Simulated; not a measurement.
# CuW₄S₈: single-point calculation (part 1 of 3)

CuW₄S₈ (slab, 13 atoms in the cell), computed with DFT PBE+D3(BJ), scalar-relativistic, plane waves, PAW, PAW set soft_1, spin-polarised.

Figures and captions count atoms from 1; the log counts them from 0 in places.

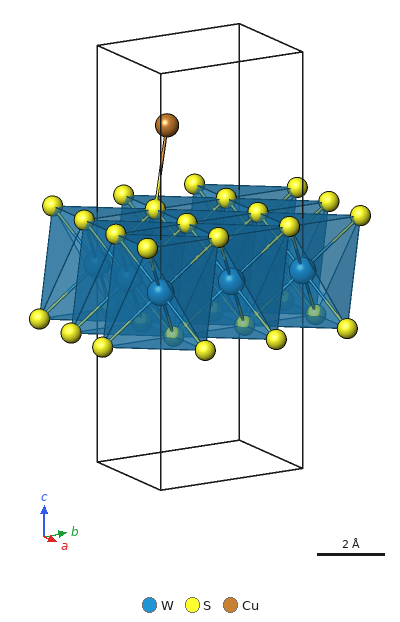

The input geometry (polyhedral view of the cell of the calculation, with the vacuum cut short, seen slightly off an axis; polyhedra are completed across the faces of the cell). An atom can appear more than once, as a periodic image.

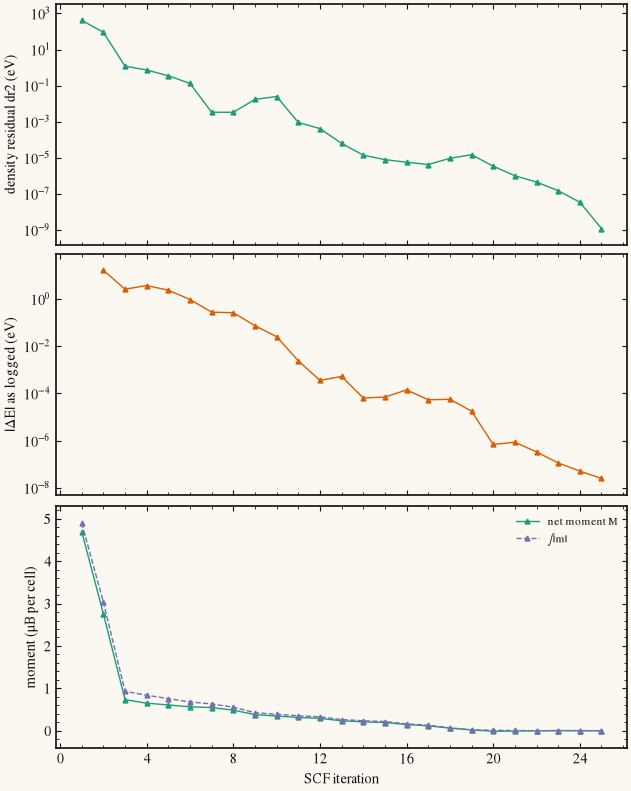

Convergence of the self-consistent field: density residual dr2, size of the energy change and magnetic moment against the SCF iteration. The residual falls unevenly and jumps up by a factor of two or more 2 times on the way down. The net moment goes from 4.7 to 0.0 μB per cell, and ∫|m| falls to zero.

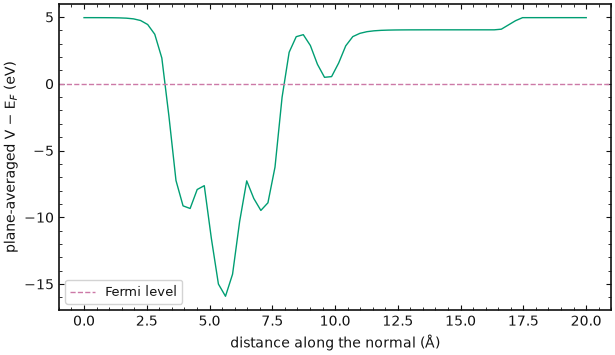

Plane average of the electrostatic potential energy of an electron across the cell, from the Fermi level. The vacuum level lies 4.04 eV above the Fermi level on the upper side and 4.95 eV on the lower.

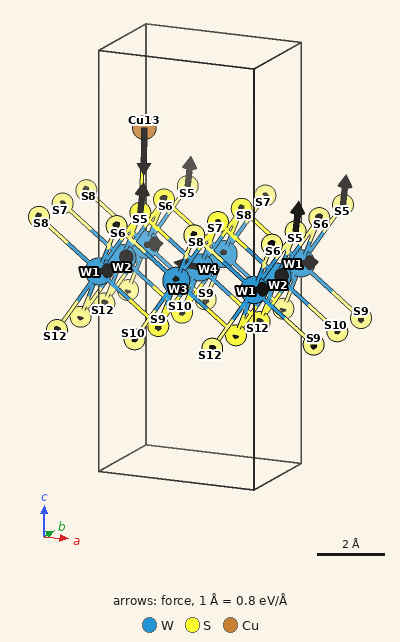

Forces on the atoms as black arrows (ball-and-stick view of the cell of the calculation, with the vacuum cut short, seen slightly off an axis; neighbours outside the cell are drawn fainter; atoms are numbered from 1 in the order of the input). The largest act on Cu13 (1.16 eV/Å); S5 (0.77 eV/Å); W2, W4 (0.66 eV/Å); W1 (0.58 eV/Å). The geometry is not a stationary point of this energy.

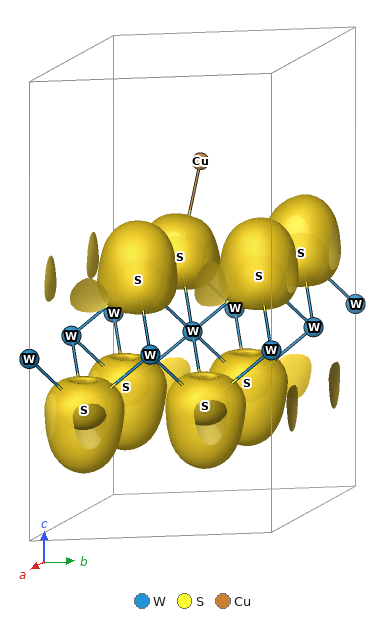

Isosurface of the ELF at 0.75 (yellow), seen slightly off an axis. Only the valence region is drawn (cores and ρ < 0.01 e/Å³ removed). Sticks mark near contacts. Values along the shortest contacts: W–S (2.43 Å): the ELF is about 0.45 at the midpoint. Cu–S (2.56 Å): the ELF is about 0.40 at the midpoint (no shared pair; the contact is polar). The fields are those of the smooth PAW valence density.

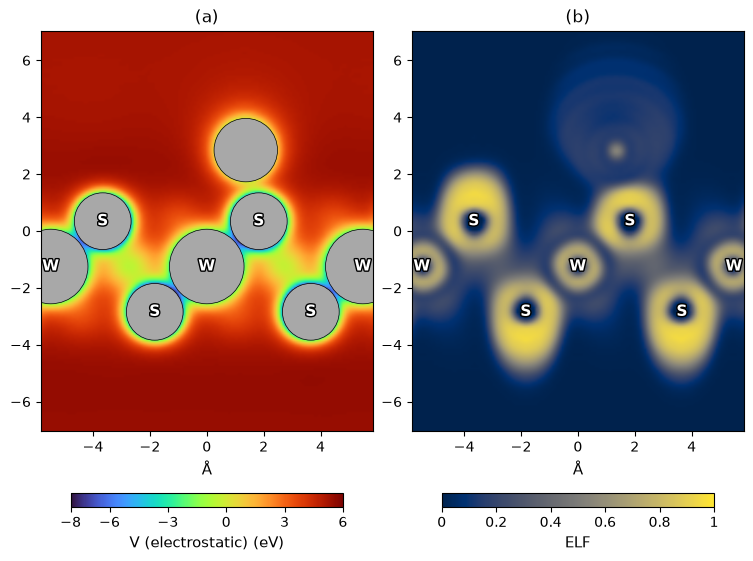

(a) electrostatic potential (local pseudopotential plus Hartree) felt by an electron; (b) ELF on the (110) plane of the calculation cell, a cut from vacuum to vacuum. Grey discs, where drawn, cover atomic cores. W–S (2.43 Å): the ELF is about 0.40 at the midpoint. The strong features right at W lie inside the PAW spheres (semicore, d or f shells) and say nothing about bonding.

The input that produced these results follows, with the program's output.

The input
```yaml
crystal:
  lattice:
    - [6.3373523164, 0.0, 0.0]
    - [-3.1686761582, 5.4883080987, 0.0]
    - [0.0, 0.0, 20.2857339269]
  atoms:
    - { symbol: W, position: [0.0, 0.0, 0.2757044425] }
    - { symbol: W, position: [0.0, 0.5, 0.2757044425] }
    - { symbol: W, position: [0.5, 0.0, 0.2757044425] }
    - { symbol: W, position: [0.5, 0.5, 0.2757044425] }
    - { symbol: S, position: [0.1666666667, 0.3333333333, 0.3542259774] }
    - { symbol: S, position: [0.1666666667, 0.8333333333, 0.3542259774] }
    - { symbol: S, position: [0.6666666667, 0.3333333333, 0.3542259774] }
    - { symbol: S, position: [0.6666666667, 0.8333333333, 0.3542259774] }
    - { symbol: S, position: [0.3333333333, 0.1666666667, 0.1971829077] }
    - { symbol: S, position: [0.3333333333, 0.6666666667, 0.1971829077] }
    - { symbol: S, position: [0.8333333333, 0.1666666667, 0.1971829077] }
    - { symbol: S, position: [0.8333333333, 0.6666666667, 0.1971829077] }
    - { symbol: Cu, position: [0.1666666667, 0.4166666667, 0.4774652947], spin: 1.0 }
basis:
  ecutwfc: 420
kpoints:
  mp_grid: { grid: [6, 6, 1] }
hamiltonian:
  xc: pbe
  pseudopotentials: { kind: paw, paw: { folder: soft_1 } }
  dispersion: d3bj
scf:
  occupations: { method: gaussian, width: 0.1 }
output:
  forces: true
  eigenvalues: true
  populations: true
  write_density: true
  write_potential: true
  elf: true
  volumetric_format: npy
magnetization:
  spin_polarized: true
efield:
  axis: 3
  dipole_correction: true
  ramp_width: 0.04
```

Command:
```bash
dft run input.yaml --threads 2 --pin off --max-ram 6144MiB --backend cpu --events-out ev --progress --plain --runs-dir out
```

The program's output
```
Engine: dft, x86_64-unknown-linux-gnu
Pseudopotentials: kind: paw
Pseudopotential: W, paw, valence charge 14, recommended cutoff 420 eV (normal), [file]
Pseudopotential: S, paw, valence charge 6, recommended cutoff 420 eV (normal), [file]
Pseudopotential: Cu, paw, valence charge 19, recommended cutoff 420 eV (normal), [file]
Functional definition: PBE
  parameter kappa = 0.804
  parameter beta = 0.06672455060314922
  exchange = pbe_x(kappa = kappa, mu = beta*pi^2/3)
  correlation = pbe_c(beta = beta)
Crystal: 13 atoms, lattice volume = 705.565 Å³
Basis set: ecut = 420 eV, 13795 PW (Γ), exchange–correlation on 90×90×288 points (8 copies of the dense FFT grid, shifted against one another)
Bands: 75, of which v1, the nominal top of the filled ones, is band 62 counted from 1 (61 counted from 0)
Symmetry: 1 space group operations
k-points: 20 of 36 (time reversal used)
Non-local potential: W, projectors of the file, l = 0: 3, l = 1: 2, l = 2: 2, l = 3: 1
Non-local potential: S, projectors of the file, l = 0: 2, l = 1: 2, l = 2: 1
Non-local potential: Cu, projectors of the file, l = 0: 3, l = 1: 2, l = 2: 3, l = 3: 1
PAW form: soft (Blöchl's): semilocal exchange-correlation on the pseudo side does not see the compensation charge
PAW one-centre angular grid: W, 590 points (default); XC on 64 Gauss nodes
PAW one-centre angular grid: S, 110 points (default); XC on 64 Gauss nodes
PAW one-centre angular grid: Cu, 590 points (default); XC on 64 Gauss nodes
Initial density: superposition of atomic densities (neutral atoms: chi_scale 0, normalization atom)
Starting moments: Σ|m| = 1 μB on 1 of 13 sites
Initial wavefunctions: pseudopotential atomic-orbital guess
Functional: x = pbe(κ = 0.804, μ = 0.2195149727645171), c = pbe(β = 0.06672455060314922)
```

Timing: a run of the PBE+D3(BJ) single point behind this (13 atoms in its input) took 4.5 min of wall time on 2 threads of Arm Neoverse V1, with a peak memory of 1.9 GiB. The host was shared, so the time is rough. The program was a development build.
